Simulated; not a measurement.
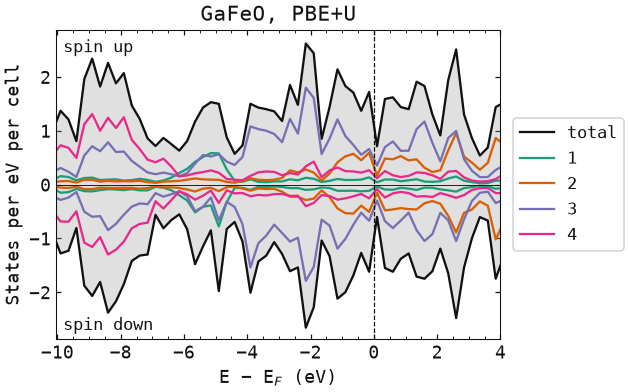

Density of states. Energies are counted from the Fermi level. The partial curves are projected on Löwdin-orthogonalised atomic shells. Spin-down states are drawn negative.

Structure: GaFeO, space group P1 (No. 1), 6 atoms in the cell.

DFT with PBE, PAW plane waves, Ueff = 3.35 eV on Fe d, spin-polarised, 5×5×3 k mesh, 420 eV cutoff, cold smearing of 0.21 eV.

> The numbered curves are projections. Which is which? The candidates: Fe 3d, Ga 4p, Ga 4s, O 2p.

1 is Ga 4s; 2 is Ga 4p; 3 is Fe 3d; 4 is O 2p.

> What is the density of states at the Fermi level?

It is a metal. The density of states at the Fermi level isn't well fixed here: it changes fast, and within 0.3 eV it runs from 1.3 to 3.3 per eV and cell.

This magnetic state lies 12 meV an atom above the lowest one found. The structure was built from a prototype or by substitution, so it need not be a known phase. The atoms aren't at rest in this cell (largest force 4.5 eV/Å), so the relaxed material can differ. The cell is at 62 GPa in this functional.

Timing: the run behind this (6 atoms in its input) took 2.5 min (wall time) on one thread (processor not recorded). The program was a development build.
